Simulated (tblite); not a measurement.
# Run report: C₂H₂ClFSi, frequency calculation

System: C₂H₂ClFSi.
Method: GFN1-xTB, R-SCC (tblite 0.8.0).

The geometry was optimised with GFN1-xTB.

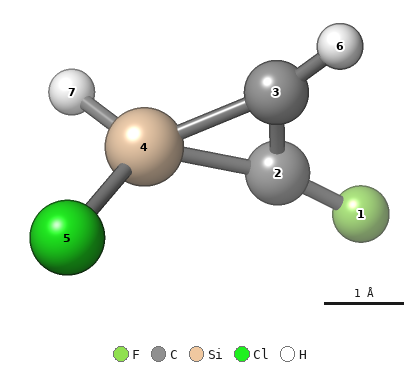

*The structure as given in the input (ball-and-stick view, seen at a tilt; atoms are numbered from 1 in the order of the input).*

Bond lengths as drawn: Cl–Si 1.99 Å, C–C 1.37 Å, C–F 1.34 Å, C–H 1.08 Å, C–Si 1.83 to 1.85 Å and H–Si 1.44 Å.

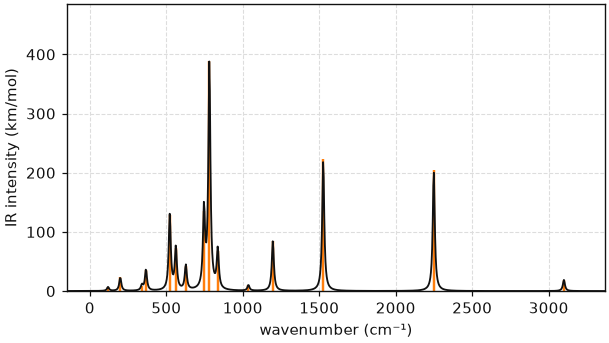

*Harmonic infrared spectrum, unscaled: sticks (degenerate modes added up, dark ones marked on the axis) with a Lorentzian envelope of 16 cm⁻¹ full width, scaled to the tallest stick.*

15 modes from 119 to 3100 cm⁻¹, none imaginary. The strongest line is at 782 cm⁻¹ (388 km/mol). All modes, in cm⁻¹ (km/mol): 119 (6.7), 199 (23), 341 (9.1), 367 (36), 522 (129), 562 (72), 627 (42), 746 (135), 782 (388), 836 (67), 1037 (9.7), 1196 (85), 1526 (223), 2249 (205), 3100 (19.1).

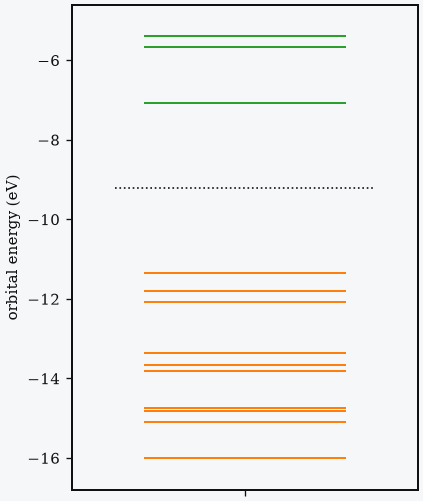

*Orbital energies near the frontier; the dotted line parts filled from empty levels, and levels within 0.02 eV of each other stand side by side.*

Highest filled −11.34 eV, lowest empty −7.07 eV, 4.27 eV apart.

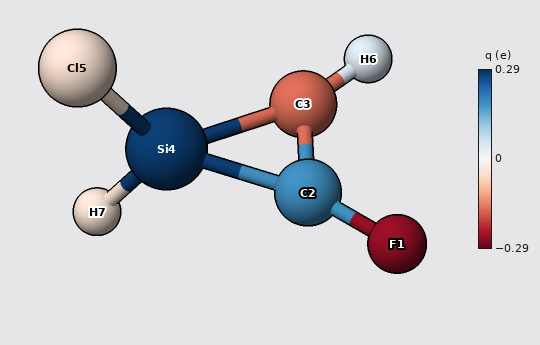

*Mulliken charges, as the colour of each atom (ball-and-stick view, seen at a tilt; atoms are numbered from 1 in the order of the input).*

By element: F −0.25, C −0.16 to +0.18, Si +0.27, Cl −0.04 and H −0.04 to +0.04 e.

The input and output of the run follow.

## Input file (run.py)
```python
import json
import numpy as np
from tblite.interface import Calculator
from tblite.interface import symbols_to_numbers
from ase.data import atomic_masses

symbols = list(map(str, np.loadtxt("input.xyz", skiprows=2, usecols=0, dtype=str, ndmin=1)))
numbers = np.array(symbols_to_numbers(symbols))
positions = np.loadtxt("input.xyz", skiprows=2, usecols=(1, 2, 3), ndmin=2) / 0.5291772

tb = Calculator("GFN1-xTB", numbers, positions, charge=0, uhf=0)
tb.set("verbosity", 0)
tb.set("accuracy", 0.01)
result = tb.singlepoint()
h = 0.005  # bohr
n = positions.size
H, D = np.zeros((n, n)), np.zeros((n, 3))
for a in range(n):
    g, d = [], []
    for sign in (1, -1):
        x = positions.ravel().copy()
        x[a] += sign * h
        tb.update(x.reshape(-1, 3))
        y = tb.singlepoint()
        g.append(y.get('gradient').ravel())
        d.append(y.get('dipole'))
    H[a], D[a] = (g[0] - g[1]) / (2 * h), (d[0] - d[1]) / (2 * h)
mass = np.repeat(atomic_masses[numbers], 3)
H = (H + H.T) / 2 / np.sqrt(np.outer(mass, mass))
# project out translations and rotations
com = positions - atomic_masses[numbers] @ positions / atomic_masses[numbers].sum()
T = [np.tile(v, len(numbers)) for v in np.eye(3)] + [np.cross(com, v).ravel() for v in np.eye(3)]
U, sv, _ = np.linalg.svd((np.array(T) * np.sqrt(mass)).T)
Q = U[:, (sv > 1e-3 * sv.max()).sum():]
w, V = np.linalg.eigh(Q.T @ H @ Q)
freq = np.sign(w) * np.sqrt(np.abs(w)) * 5140.487
inten = (((Q @ V).T / np.sqrt(mass)) @ D) ** 2
inten = inten.sum(axis=1) * 974.88
print(f"E = {result.get('energy'):.8f} Eh, max gradient {np.abs(result.get('gradient')).max():.2e} Eh/bohr")
print("mode   frequency/cm^-1   IR/(km/mol)")
for i, (v, s) in enumerate(zip(freq, inten), 1):
    print(f"{i:4d} {v:14.2f} {s:14.3f}")
zpe = freq[freq > 0].sum() / 2 / 219474.63
print(f"imaginary modes: {(freq < -10).sum()}, zero-point energy {zpe:.6f} Eh = {zpe * 627.5095:.4f} kcal/mol")
out = {k: np.asarray(result.get(k)).tolist() for k in ("energy", "gradient", "charges", "dipole", "orbital-energies", "orbital-occupations")}
out.update(symbols=symbols, positions=(positions * 0.529177210903).tolist(), frequencies=freq.tolist(), intensities=inten.tolist(), zpe=zpe)
json.dump(out, open("results.json", "w"))
```

## File input.xyz
```
7

F     -0.903758    -1.612305     1.412500
C     -0.399741    -0.722157     0.554613
C      0.838130    -0.129218     0.596947
Si    -0.190007     0.468218    -0.822230
Cl    -1.046900     2.267406    -0.889172
H      1.648793    -0.251782     1.303023
H      0.053484    -0.020162    -2.155680
```

Command:
```bash
python run.py
```

## The program's output
```
E = -16.53922348 Eh, max gradient 1.74e-05 Eh/bohr
mode   frequency/cm^-1   IR/(km/mol)
   1         118.96          6.716
   2         198.90         22.937
   3         340.80          9.116
   4         366.91         35.996
   5         522.49        128.780
   6         562.37         72.330
   7         627.46         42.289
   8         746.25        134.623
   9         781.52        387.977
  10         836.47         67.421
  11        1037.03          9.718
  12        1196.47         85.155
  13        1525.89        223.301
  14        2248.72        205.387
  15        3099.50         19.065
imaginary modes: 0, zero-point energy 0.032372 Eh = 20.3138 kcal/mol
```

## Key numbers

```json
{"quantity": "outcome", "value": "converged"}
{"quantity": "total energy", "value": "−16.539223 hartree"}
{"quantity": "basis functions", "value": "34"}
{"quantity": "largest force", "value": "0.001 eV/Å"}
{"quantity": "HOMO", "value": "−11.34 eV"}
{"quantity": "LUMO", "value": "−7.07 eV"}
{"quantity": "zero-point energy", "value": "0.032372 hartree"}
{"quantity": "dipole moment", "value": "2.42 D"}
{"quantity": "wavenumbers, lowest and highest", "value": "119 and 3100 cm⁻¹"}
{"quantity": "hardware", "value": "1 thread of Intel Xeon @ 2.50GHz (Skylake/Cascade Lake), 189 GiB of memory available, shared host"}
{"quantity": "wall time", "value": "0.98 s"}
{"quantity": "peak memory", "value": "0.068 GiB"}
```
